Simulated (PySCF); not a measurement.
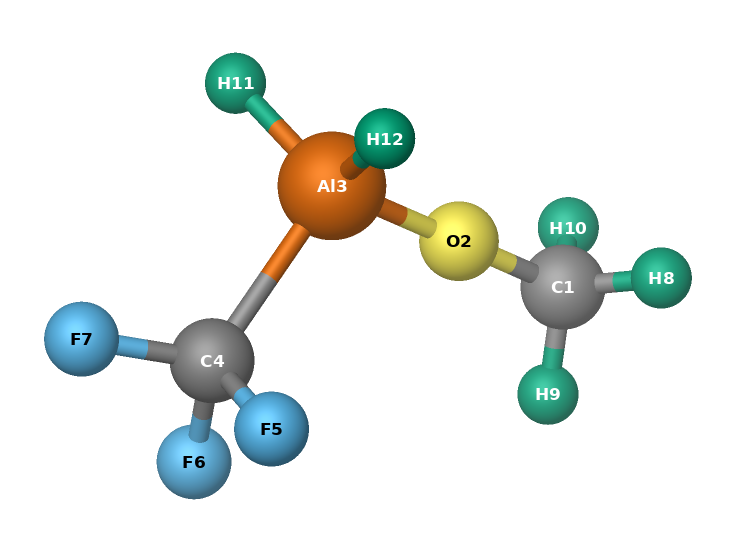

Charge −1, singlet. The geometry was computed by an optimisation with GFN2-xTB. No frequency run is at hand to confirm it as a minimum. Method: B3LYP/pcJ-1 indirect spin-spin coupling, non-relativistic, gas phase (PySCF 2.14.0). Isotopes: 27Al, 13C, 19F, 1H, 17O.

Give the spin–spin coupling constants of these pairs, with the number of bonds between them: C4/F5, Al3/F5, F5/F7, O2/F7, F6/H12.

```tsv
pair	bonds apart	J (Hz)
C4, F5	1	−410.4
Al3, F5	2	47.0
F5, F7	2	102.6
O2, F7	3	−6.3
F6, H12	3	14.5
```

Density functionals are unreliable for couplings to fluorine, so those rows may be far off.

The geometry is semi-empirical. Around Al such bond lengths and angles can be off by a tenth of an ångström or more and by several degrees, and values that hang on the shape move with them.

The B3LYP/pcJ-1 indirect spin-spin coupling run behind this (12 atoms in its input) took 83 s on one thread (processor not recorded).
